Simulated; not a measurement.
**Run report: C₃H₅ (charge +1), molecular dynamics (part 3 of 4)**

C₃H₅, charge +1; UKS r2SCAN-D4/STO-3G. It belongs to a series of runs on one base structure; here: dynamics from the start.

Geometry of the input (Å):
```
C  -0.4388  0.9414  -0.6506
C  0.3028  0.2851  0.3510
C  0.2486  -1.1201  0.4308
H  -1.0640  0.3715  -1.3754
H  -0.4208  2.0514  -0.7470
H  0.9180  0.8636  1.0627
H  -0.3677  -1.7172  -0.2797
H  0.8219  -1.6757  1.2082
```

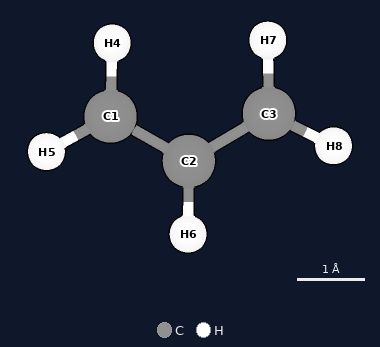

**Figure 1.** The geometry at step 87 of the log (ball-and-stick view, seen at a tilt; atoms are numbered from 1 in the order of the input).

Trajectory as extended XYZ, continued:
```
8
Properties=species:S:1:pos:R:3:forces:R:3 step=14 time_fs=3.5 energy=-3143.03532 temperature=39.0
C    -0.4319    0.9462   -0.6542   -0.0414   0.1856  -0.0244
C     0.2995    0.2858    0.3541    0.3953   0.2147   0.0868
C     0.2416   -1.1193    0.4358   -0.0439  -0.4693  -0.1436
H    -1.0660    0.3824   -1.3797    0.0180   0.0298   0.0926
H    -0.3935    2.0613   -0.7620    0.0149  -0.2592   0.0194
H     0.9671    0.8646    1.0359   -0.3810  -0.2322  -0.1797
H    -0.3824   -1.7368   -0.2668    0.1258   0.3277   0.2194
H     0.8360   -1.6919    1.1924   -0.0876   0.2030  -0.0705
8
Properties=species:S:1:pos:R:3:forces:R:3 step=19 time_fs=4.8 energy=-3143.03600 temperature=43.2
C    -0.4308    0.9487   -0.6570    0.2560   0.0937   0.3346
C     0.2997    0.2860    0.3551    0.0732  -0.0655  -0.3024
C     0.2378   -1.1206    0.4376   -0.0334  -0.2847  -0.2308
H    -1.0630    0.3894   -1.3760   -0.1671  -0.1129  -0.0910
H    -0.3785    2.0585   -0.7671    0.0032  -0.0876  -0.0119
H     0.9748    0.8502    1.0240   -0.1618   0.0334   0.0830
H    -0.3865   -1.7383   -0.2613    0.0604   0.2953   0.1818
H     0.8412   -1.6904    1.1838   -0.0305   0.1283   0.0367
8
Properties=species:S:1:pos:R:3:forces:R:3 step=24 time_fs=6.0 energy=-3143.03117 temperature=40.2
C    -0.4292    0.9514   -0.6585    0.3991  -0.1053   0.5112
C     0.3001    0.2859    0.3569   -0.2842  -0.3481  -0.6898
C     0.2333   -1.1219    0.4377    0.1701   0.0464  -0.0747
H    -1.0605    0.3947   -1.3777   -0.2199  -0.1524  -0.1209
H    -0.3664    2.0555   -0.7721    0.0054   0.1060  -0.0321
H     0.9790    0.8354    1.0168    0.0849   0.2986   0.3403
H    -0.3902   -1.7347   -0.2512   -0.1469   0.1019  -0.0298
H     0.8477   -1.6856    1.1760   -0.0085   0.0530   0.0958
8
Properties=species:S:1:pos:R:3:forces:R:3 step=29 time_fs=7.2 energy=-3143.02134 temperature=35.3
C    -0.4271    0.9536   -0.6587    0.3852  -0.3759   0.5408
C     0.2994    0.2851    0.3586   -0.4043  -0.4613  -0.8467
C     0.2289   -1.1235    0.4368    0.5325   0.3815   0.2911
H    -1.0606    0.3982   -1.3789   -0.1956  -0.1347  -0.0736
H    -0.3586    2.0512   -0.7775    0.0313   0.3380  -0.0442
H     0.9865    0.8229    1.0141    0.1556   0.4096   0.4194
H    -0.3930   -1.7289   -0.2399   -0.4346  -0.1895  -0.3320
H     0.8559   -1.6797    1.1721   -0.0702   0.0323   0.0452
8
Properties=species:S:1:pos:R:3:forces:R:3 step=34 time_fs=8.5 energy=-3143.01576 temperature=32.0
C    -0.4244    0.9558   -0.6589    0.2772  -0.4579   0.4469
C     0.2994    0.2830    0.3597   -0.2241  -0.2385  -0.7063
C     0.2242   -1.1248    0.4358    0.8432   0.6013   0.6014
H    -1.0640    0.4012   -1.3819   -0.0827  -0.0503   0.0576
H    -0.3527    2.0536   -0.7825    0.0498   0.3076  -0.0272
H     0.9977    0.8193    1.0186   -0.0726   0.2451   0.1969
H    -0.3991   -1.7244   -0.2300   -0.6497  -0.4147  -0.5568
H     0.8630   -1.6734    1.1689   -0.1411   0.0073  -0.0124
8
Properties=species:S:1:pos:R:3:forces:R:3 step=38 time_fs=9.5 energy=-3143.01489 temperature=37.1
C    -0.4229    0.9568   -0.6586    0.1356  -0.4529   0.2745
C     0.2991    0.2815    0.3614    0.0247   0.0301  -0.5099
C     0.2210   -1.1249    0.4365    0.7486   0.5890   0.4869
H    -1.0685    0.3993   -1.3848    0.0700   0.0788   0.2352
H    -0.3492    2.0578   -0.7887    0.0548   0.1483   0.0058
H     1.0099    0.8180    1.0235   -0.3371   0.0645  -0.0470
H    -0.4091   -1.7226   -0.2274   -0.6016  -0.3850  -0.4981
H     0.8639   -1.6703    1.1640   -0.0950  -0.0728   0.0526
8
Properties=species:S:1:pos:R:3:forces:R:3 step=43 time_fs=10.8 energy=-3143.01249 temperature=41.4
C    -0.4216    0.9576   -0.6567    0.0184  -0.4617   0.0979
C     0.2995    0.2781    0.3642    0.2816   0.4179  -0.3306
C     0.2191   -1.1254    0.4381    0.2762   0.1887  -0.0015
H    -1.0722    0.3965   -1.3872    0.2207   0.2093   0.4202
H    -0.3456    2.0622   -0.7965    0.0609  -0.0356   0.0604
H     1.0240    0.8154    1.0289   -0.6140  -0.1169  -0.2907
H    -0.4271   -1.7254   -0.2344   -0.1953  -0.0470  -0.0666
H     0.8649   -1.6697    1.1600   -0.0486  -0.1546   0.1108
8
Properties=species:S:1:pos:R:3:forces:R:3 step=48 time_fs=12.0 energy=-3143.00250 temperature=27.1
C    -0.4202    0.9572   -0.6542    0.0328  -0.2816   0.0643
C     0.3011    0.2749    0.3672    0.3415   0.6088  -0.3159
C     0.2175   -1.1266    0.4392   -0.1171  -0.1682  -0.3817
H    -1.0720    0.3943   -1.3858    0.2621   0.2540   0.4731
H    -0.3429    2.0682   -0.7978    0.0477  -0.2969   0.1027
H     1.0316    0.8095    1.0336   -0.7063  -0.1603  -0.3752
H    -0.4456   -1.7273   -0.2425    0.1932   0.2469   0.3265
H     0.8653   -1.6703    1.1592   -0.0540  -0.2026   0.1062
8
Properties=species:S:1:pos:R:3:forces:R:3 step=53 time_fs=13.2 energy=-3143.00362 temperature=26.6
C    -0.4189    0.9568   -0.6519    0.1075  -0.1330   0.1933
C     0.3021    0.2733    0.3710    0.1162   0.4613  -0.5838
C     0.2162   -1.1285    0.4388   -0.2377  -0.1958  -0.4627
H    -1.0711    0.3942   -1.3790    0.2070   0.2036   0.3951
H    -0.3445    2.0714   -0.7952    0.0544  -0.4225   0.1156
H     1.0300    0.7993    1.0315   -0.4918   0.0233  -0.1728
H    -0.4569   -1.7217   -0.2464    0.3150   0.2868   0.4343
H     0.8639   -1.6732    1.1587   -0.0707  -0.2237   0.0810
8
Properties=species:S:1:pos:R:3:forces:R:3 step=58 time_fs=14.5 energy=-3143.01235 temperature=40.5
C    -0.4172    0.9560   -0.6487    0.1853  -0.1544   0.3505
C     0.3032    0.2708    0.3733   -0.1726   0.2917  -0.8815
C     0.2151   -1.1307    0.4359   -0.1278  -0.1527  -0.2685
H    -1.0714    0.3967   -1.3676    0.0953   0.0963   0.2438
H    -0.3438    2.0672   -0.7926    0.0738  -0.3034   0.1074
H     1.0225    0.7925    1.0267   -0.1740   0.2284   0.1122
H    -0.4629   -1.7117   -0.2491    0.2680   0.1756   0.3632
H     0.8613   -1.6788    1.1598   -0.1480  -0.1815  -0.0271
8
Properties=species:S:1:pos:R:3:forces:R:3 step=62 time_fs=15.5 energy=-3143.01628 temperature=33.1
C    -0.4164    0.9559   -0.6465    0.2883  -0.3081   0.5437
C     0.3046    0.2689    0.3746   -0.4306   0.1558  -1.1241
C     0.2145   -1.1331    0.4333   -0.0069  -0.0342  -0.0787
H    -1.0721    0.3983   -1.3558   -0.0304  -0.0128   0.0769
H    -0.3436    2.0610   -0.7918    0.0956  -0.0789   0.0887
H     1.0139    0.7902    1.0242    0.0914   0.3739   0.3369
H    -0.4656   -1.7042   -0.2498    0.1735   0.0545   0.2436
H     0.8571   -1.6852    1.1600   -0.1810  -0.1503  -0.0869
8
Properties=species:S:1:pos:R:3:forces:R:3 step=67 time_fs=16.8 energy=-3143.02023 temperature=35.9
C    -0.4151    0.9564   -0.6432    0.4032  -0.4584   0.7561
C     0.3053    0.2665    0.3741   -0.3992   0.1879  -1.0662
C     0.2141   -1.1358    0.4313    0.0593   0.1620   0.0467
H    -1.0703    0.3972   -1.3372   -0.2413  -0.1514  -0.1934
H    -0.3436    2.0548   -0.7887    0.1128   0.1747   0.0564
H     1.0070    0.7943    1.0243    0.1651   0.3467   0.3823
H    -0.4671   -1.6954   -0.2490    0.0285  -0.1036   0.0720
H     0.8486   -1.6941    1.1581   -0.1284  -0.1579  -0.0539
8
Properties=species:S:1:pos:R:3:forces:R:3 step=72 time_fs=18.0 energy=-3143.02629 temperature=48.8
C    -0.4137    0.9569   -0.6393    0.4039  -0.4235   0.7680
C     0.3046    0.2643    0.3721   -0.0090   0.3885  -0.5912
C     0.2147   -1.1383    0.4318    0.0675   0.3165   0.0840
H    -1.0711    0.3950   -1.3210   -0.3629  -0.2014  -0.3680
H    -0.3391    2.0542   -0.7844    0.0993   0.1981   0.0434
H     1.0024    0.8031    1.0329   -0.0370   0.1083   0.1408
H    -0.4678   -1.6882   -0.2450   -0.1133  -0.2436  -0.0966
H     0.8406   -1.7072    1.1542   -0.0485  -0.1429   0.0197
8
Properties=species:S:1:pos:R:3:forces:R:3 step=77 time_fs=19.2 energy=-3143.02743 temperature=51.3
C    -0.4119    0.9563   -0.6348    0.2129  -0.3347   0.5141
C     0.3032    0.2623    0.3705    0.5221   0.5975   0.0611
C     0.2165   -1.1416    0.4332   -0.0875   0.4607  -0.0220
H    -1.0771    0.3902   -1.3096   -0.2963  -0.0968  -0.3469
H    -0.3301    2.0562   -0.7805    0.0604   0.0598   0.0485
H     0.9980    0.8162    1.0460   -0.3414  -0.2326  -0.2215
H    -0.4713   -1.6821   -0.2433   -0.1361  -0.3011  -0.1552
H     0.8310   -1.7217    1.1513    0.0658  -0.1528   0.1219
8
Properties=species:S:1:pos:R:3:forces:R:3 step=82 time_fs=20.5 energy=-3143.02473 temperature=37.9
C    -0.4110    0.9544   -0.6302   -0.0905  -0.2380   0.1125
C     0.3020    0.2609    0.3691    0.8352   0.6330   0.5341
C     0.2187   -1.1442    0.4353   -0.3723   0.3795  -0.2743
H    -1.0853    0.3831   -1.3041   -0.1009   0.0972  -0.1863
H    -0.3229    2.0589   -0.7780    0.0177  -0.1476   0.0689
H     0.9892    0.8244    1.0565   -0.4518  -0.4071  -0.4138
H    -0.4787   -1.6811   -0.2449    0.0411  -0.1942  -0.0121
H     0.8269   -1.7356    1.1480    0.1215  -0.1228   0.1710
8
Properties=species:S:1:pos:R:3:forces:R:3 step=87 time_fs=21.8 energy=-3143.02552 temperature=43.5
C    -0.4095    0.9514   -0.6265   -0.4392  -0.3350  -0.2686
C     0.3018    0.2606    0.3685    0.8033   0.3292   0.6581
C     0.2210   -1.1460    0.4379   -0.5886   0.2155  -0.4755
H    -1.0938    0.3761   -1.3020    0.1347   0.2873   0.0158
H    -0.3196    2.0552   -0.7756    0.0081  -0.1351   0.0662
H     0.9750    0.8211    1.0613   -0.2563  -0.2769  -0.2966
H    -0.4819   -1.6853   -0.2454    0.1970  -0.0543   0.1153
H     0.8233   -1.7515    1.1452    0.1410  -0.0307   0.1853
8
Properties=species:S:1:pos:R:3:forces:R:3 step=91 time_fs=22.8 energy=-3143.02400 temperature=45.0
C    -0.4075    0.9476   -0.6240   -0.6735  -0.2513  -0.5194
C     0.3029    0.2606    0.3684    0.5911  -0.0820   0.5607
C     0.2219   -1.1472    0.4395   -0.5823   0.0792  -0.4716
H    -1.1013    0.3725   -1.3000    0.2969   0.3894   0.1423
H    -0.3170    2.0533   -0.7715   -0.0037  -0.2014   0.0631
H     0.9615    0.8135    1.0623    0.0502  -0.0285  -0.0406
H    -0.4804   -1.6881   -0.2465    0.2366   0.0012   0.1445
H     0.8214   -1.7631    1.1458    0.0848   0.0933   0.1211
8
Properties=species:S:1:pos:R:3:forces:R:3 step=96 time_fs=24.0 energy=-3143.01756 temperature=39.5
C    -0.4074    0.9422   -0.6213   -0.7713  -0.1765  -0.6170
C     0.3050    0.2602    0.3696    0.2624  -0.4721   0.3209
C     0.2225   -1.1478    0.4408   -0.3566  -0.1484  -0.2332
H    -1.1103    0.3698   -1.2945    0.3877   0.4318   0.1940
H    -0.3112    2.0480   -0.7644   -0.0347  -0.2000   0.0296
H     0.9475    0.8088    1.0617    0.3955   0.2347   0.2720
H    -0.4742   -1.6922   -0.2461    0.1869   0.0162   0.0932
H     0.8221   -1.7754    1.1499   -0.0699   0.3143  -0.0595
8
Properties=species:S:1:pos:R:3:forces:R:3 step=101 time_fs=25.2 energy=-3143.01601 temperature=38.7
C    -0.4084    0.9365   -0.6189   -0.6322  -0.0475  -0.4815
C     0.3058    0.2587    0.3717    0.0331  -0.6304   0.1487
C     0.2223   -1.1482    0.4414   -0.0200  -0.2741   0.0838
H    -1.1144    0.3771   -1.2886    0.2600   0.2686   0.0614
H    -0.3030    2.0385   -0.7571   -0.0511  -0.0614  -0.0121
H     0.9379    0.8106    1.0613    0.5778   0.3415   0.4398
H    -0.4638   -1.6979   -0.2418    0.0063  -0.0481  -0.0776
H     0.8267   -1.7814    1.1499   -0.1738   0.4514  -0.1625
8
Properties=species:S:1:pos:R:3:forces:R:3 step=106 time_fs=26.5 energy=-3143.01996 temperature=42.3
C    -0.4099    0.9325   -0.6173   -0.3138   0.1067  -0.1728
C     0.3070    0.2568    0.3734    0.0261  -0.4864   0.2144
C     0.2222   -1.1484    0.4422    0.2098  -0.2452   0.2513
H    -1.1149    0.3903   -1.2829   -0.0035   0.0050  -0.1835
H    -0.2927    2.0294   -0.7502   -0.0642   0.1148  -0.0558
H     0.9359    0.8175    1.0661    0.4819   0.2069   0.3055
H    -0.4556   -1.7030   -0.2354   -0.1682  -0.1284  -0.2402
H     0.8339   -1.7789    1.1450   -0.1683   0.4267  -0.1190
8
Properties=species:S:1:pos:R:3:forces:R:3 step=111 time_fs=27.8 energy=-3143.02228 temperature=28.4
C    -0.4109    0.9300   -0.6157   -0.0601   0.2847   0.0350
C     0.3085    0.2547    0.3743    0.1988  -0.1904   0.4629
C     0.2225   -1.1489    0.4441    0.1372  -0.1277   0.0893
H    -1.1153    0.4052   -1.2826   -0.2030  -0.2074  -0.3479
H    -0.2835    2.0242   -0.7450   -0.0710   0.1984  -0.0707
H     0.9415    0.8265    1.0728    0.2106  -0.0719  -0.0074
H    -0.4514   -1.7100   -0.2300   -0.2169  -0.1161  -0.2730
H     0.8375   -1.7713    1.1369    0.0043   0.2304   0.1118
8
Properties=species:S:1:pos:R:3:forces:R:3 step=115 time_fs=28.8 energy=-3143.02244 temperature=29.3
C    -0.4111    0.9291   -0.6149    0.0291   0.3723   0.0650
C     0.3100    0.2533    0.3756    0.2348  -0.0147   0.5324
C     0.2230   -1.1489    0.4463   -0.1431  -0.0711  -0.2734
H    -1.1146    0.4147   -1.2905   -0.2098  -0.2545  -0.3219
H    -0.2773    2.0237   -0.7403   -0.0853   0.1764  -0.0694
H     0.9454    0.8310    1.0767    0.0691  -0.2096  -0.1579
H    -0.4506   -1.7160   -0.2315   -0.0960   0.0044  -0.1322
H     0.8378   -1.7619    1.1322    0.2014  -0.0032   0.3574
8
Properties=species:S:1:pos:R:3:forces:R:3 step=120 time_fs=30.0 energy=-3143.02184 temperature=32.8
C    -0.4111    0.9290   -0.6136   -0.0085   0.2173  -0.0182
C     0.3118    0.2508    0.3781    0.1555   0.1666   0.4532
C     0.2230   -1.1488    0.4487   -0.4276  -0.1869  -0.6833
H    -1.1143    0.4196   -1.3034   -0.0568  -0.1634  -0.1256
H    -0.2707    2.0223   -0.7349   -0.0946   0.2288  -0.0787
H     0.9511    0.8293    1.0785   -0.0019  -0.2491  -0.2064
H    -0.4497   -1.7223   -0.2401    0.1179   0.1883   0.1350
H     0.8429   -1.7501    1.1297    0.3160  -0.2016   0.5241
8
Properties=species:S:1:pos:R:3:forces:R:3 step=125 time_fs=31.2 energy=-3143.02248 temperature=39.7
C    -0.4111    0.9290   -0.6118   -0.2280  -0.0623  -0.3174
C     0.3132    0.2496    0.3810   -0.0860   0.0721   0.2027
C     0.2221   -1.1494    0.4497   -0.3295  -0.3830  -0.6913
H    -1.1156    0.4182   -1.3221    0.2749   0.0720   0.2672
H    -0.2655    2.0210   -0.7306   -0.1077   0.2833  -0.0870
H     0.9544    0.8211    1.0770    0.0861  -0.1159  -0.0706
H    -0.4472   -1.7263   -0.2501    0.2546   0.2869   0.3353
H     0.8551   -1.7412    1.1358    0.1357  -0.1531   0.3611
8
Properties=species:S:1:pos:R:3:forces:R:3 step=130 time_fs=32.5 energy=-3143.01812 temperature=39.3
C    -0.4128    0.9284   -0.6109   -0.1482  -0.1207  -0.3841
C     0.3160    0.2484    0.3837   -0.5047  -0.0929  -0.2211
C     0.2212   -1.1507    0.4504    0.1847  -0.5592  -0.2927
H    -1.1098    0.4172   -1.3377    0.3776   0.1554   0.4600
H    -0.2616    2.0215   -0.7296   -0.1404   0.2208  -0.0746
H     0.9562    0.8124    1.0719    0.2809   0.1004   0.1796
H    -0.4386   -1.7284   -0.2548    0.1917   0.2340   0.3374
H     0.8743   -1.7358    1.1458   -0.2416   0.0622  -0.0044
8
Properties=species:S:1:pos:R:3:forces:R:3 step=135 time_fs=33.8 energy=-3143.00925 temperature=24.6
C    -0.4143    0.9267   -0.6107    0.1369   0.1168  -0.2750
C     0.3188    0.2470    0.3856   -0.8166  -0.1513  -0.5143
C     0.2212   -1.1514    0.4504    0.6613  -0.6680   0.1433
H    -1.0969    0.4156   -1.3466    0.2709   0.0970   0.4227
H    -0.2595    2.0250   -0.7310   -0.1941   0.0019  -0.0397
H     0.9553    0.8066    1.0720    0.4088   0.2375   0.3272
H    -0.4322   -1.7298   -0.2530    0.0850   0.1360   0.2488
H     0.8896   -1.7304    1.1561   -0.5522   0.2301  -0.3131
8
Properties=species:S:1:pos:R:3:forces:R:3 step=139 time_fs=34.8 energy=-3143.00912 temperature=27.1
C    -0.4155    0.9247   -0.6108    0.3546   0.4746  -0.2015
C     0.3197    0.2463    0.3855   -0.7444  -0.0698  -0.4075
C     0.2221   -1.1525    0.4500    0.8792  -0.5649   0.3559
H    -1.0854    0.4134   -1.3504    0.1280   0.0081   0.3145
H    -0.2609    2.0299   -0.7333   -0.2397  -0.2656   0.0023
H     0.9587    0.8065    1.0764    0.2811   0.1467   0.1968
H    -0.4274   -1.7308   -0.2485   -0.0373   0.0280   0.1207
H     0.8957   -1.7258    1.1592   -0.6216   0.2428  -0.3811
8
Properties=species:S:1:pos:R:3:forces:R:3 step=144 time_fs=36.0 energy=-3143.01262 temperature=29.0
C    -0.4162    0.9223   -0.6115    0.6168   0.7225   0.0054
C     0.3205    0.2455    0.3848   -0.5226   0.0108  -0.1362
C     0.2226   -1.1558    0.4506    0.9619  -0.0889   0.3645
H    -1.0693    0.4114   -1.3521   -0.1187  -0.1671   0.0879
H    -0.2677    2.0301   -0.7355   -0.2387  -0.3427   0.0293
H     0.9681    0.8058    1.0834    0.0171  -0.0348  -0.0706
H    -0.4216   -1.7298   -0.2428   -0.2337  -0.1600  -0.0730
H     0.8980   -1.7174    1.1551   -0.4819   0.0602  -0.2072
8
Properties=species:S:1:pos:R:3:forces:R:3 step=149 time_fs=37.2 energy=-3143.01111 temperature=24.4
C    -0.4161    0.9207   -0.6118    0.6750   0.5486   0.1235
C     0.3208    0.2439    0.3846   -0.2172   0.1941   0.1540
C     0.2244   -1.1583    0.4506    0.7634   0.3331   0.1404
H    -1.0589    0.4075   -1.3542   -0.2211  -0.2338  -0.0014
H    -0.2753    2.0232   -0.7351   -0.1939  -0.1123   0.0128
H     0.9810    0.8056    1.0894   -0.2878  -0.2437  -0.3649
H    -0.4203   -1.7286   -0.2386   -0.3304  -0.2656  -0.1727
H     0.8956   -1.7090    1.1464   -0.1879  -0.2205   0.1084
8
Properties=species:S:1:pos:R:3:forces:R:3 step=154 time_fs=38.5 energy=-3143.01154 temperature=27.7
C    -0.4147    0.9192   -0.6110    0.5428   0.2881   0.0683
C     0.3201    0.2422    0.3847   -0.1218   0.1529   0.1788
C     0.2271   -1.1600    0.4504    0.3402   0.5664  -0.2741
H    -1.0523    0.3996   -1.3551   -0.2025  -0.1983   0.0266
H    -0.2853    2.0172   -0.7336   -0.1392   0.1142  -0.0023
H     0.9864    0.7982    1.0867   -0.2936  -0.1922  -0.3297
H    -0.4209   -1.7310   -0.2373   -0.2922  -0.2339  -0.1383
H     0.8891   -1.7048    1.1376    0.1662  -0.4971   0.4706
```

Cost: the r2SCAN-D4/STO-3G dynamics run behind this (8 atoms in its input) needed 8.4 min on one thread of Arm Neoverse V1, with a peak memory of 0.13 GiB. Launch command: `dft run input.yaml --threads 1 --pin off --max-ram 2048MiB --backend cpu --events-out ev --progress --plain --runs-dir out`. The host was shared, and the program was a development build.
